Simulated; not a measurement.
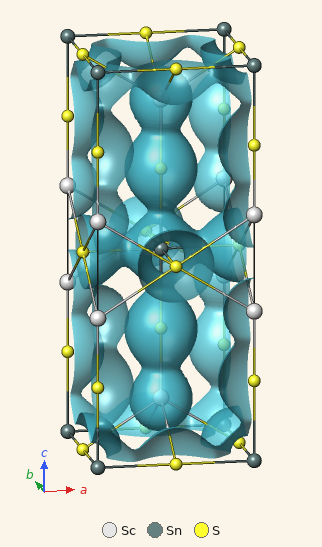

Figure 1: Sc2SnS4. Isosurface of the valence charge density (pseudo) at 0.3 e/Å³ (cyan), seen slightly off an axis. Sticks mark near contacts.

Space group I4/mmm; a cell that goes back to a database of computed crystals (as listed there, or changed since), not necessarily the ambient phase; started from the K2MgH4-139 prototype, which need not be the ambient phase.

Method: DFT, r2SCAN+rVV10, plane waves, PAW.

The density is the valence pseudo-density of a PAW calculation; it isn't the true density close to the nuclei.

### How is the density connected at this value?

At this value the density is joined into sheets; it holds about 80 % of the electrons treated as valence (semicore included). It bridges the sampled Sc–S (2.27 Å), Sn–S (2.53 Å) and Sn–S (2.61 Å) contacts, where the density stays above the isovalue. On the grid the lowest density along these lines, outside the cores, is 0.62 e/Å³ (Sc–S, 2.27 Å), 0.45 e/Å³ (Sn–S, 2.53 Å) and 0.39 e/Å³ (Sn–S, 2.61 Å).

The r2SCAN+rVV10 single point behind this (7 atoms in its input) took 35 s on 4 threads of Arm Neoverse V1, with a peak memory of 1.9 GiB. Command: `dft run input.yaml --threads 4 --pin off --max-ram 4608MiB --backend cpu --events-out ev --progress --plain --runs-dir out`. The host was shared, so the time is rough. The program was a development build.
